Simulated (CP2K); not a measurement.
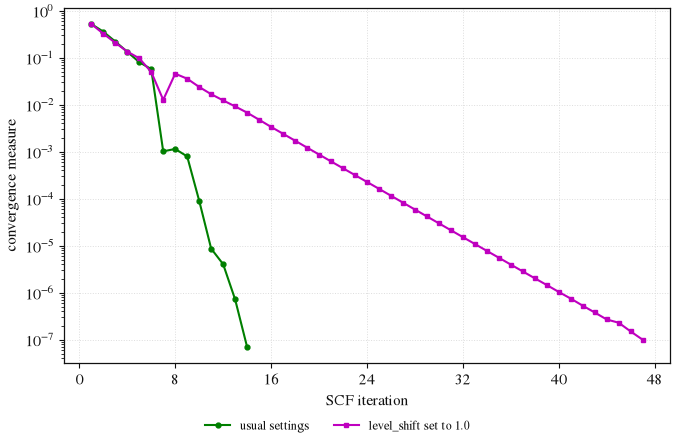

Two SCF runs that differ in one setting.
System: carbon diselenide.
Method: RHF PM3 in CP2K.

### Which runs converged, and in how many iterations?

“usual settings” converged in 14 iterations. “level_shift set to 1.0” converged in 47 iterations. A level shift pushes the empty orbitals up, which shortens each step: safer, but slower. Both end at the same energy within 1 meV.

Time and hardware: of two timed runs behind this (inputs of 3 atoms), the shorter needed 0.45 s of wall time and the longer 0.51 s, on one thread of Arm Neoverse N1. The hosts were shared with other jobs, which can slow a run.
